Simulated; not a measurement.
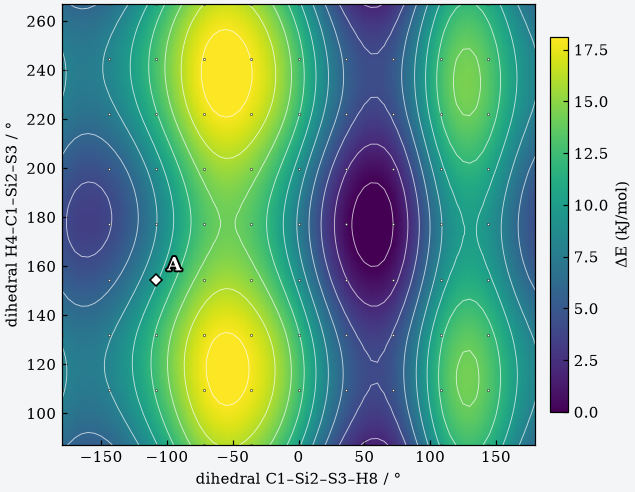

CH₅SSi, SMILES C[SiH]S, spin multiplicity 2. First axis: dihedral C1–Si2–S3–H8. Second axis: dihedral H4–C1–Si2–S3. Nothing is relaxed (all other coordinates rigid). The grid has 10 × 9 points. Energies: kJ/mol, counted from the lowest grid point. These are results of UKS PBE-D4/def2-TZVP, not measurements.

Drawn: a smooth colour map with a few white contour lines, dots at the grid points, the point A. Between grid points the surface is interpolated.

### Is A at rest? If not, where is it pushed?

A, at dihedral C1–Si2–S3–H8 = −108°, dihedral H4–C1–Si2–S3 = 154.5°, is not a stationary point. The computed force is 0.14 kJ/mol for each degree towards smaller values of dihedral C1–Si2–S3–H8 and 0.12 kJ/mol for each degree towards larger values of dihedral H4–C1–Si2–S3.

Run time: the run behind this (8 atoms in its input) took 8.3 min of wall time on one thread of Arm Neoverse V2. The host was shared with other jobs. The program was a development build.
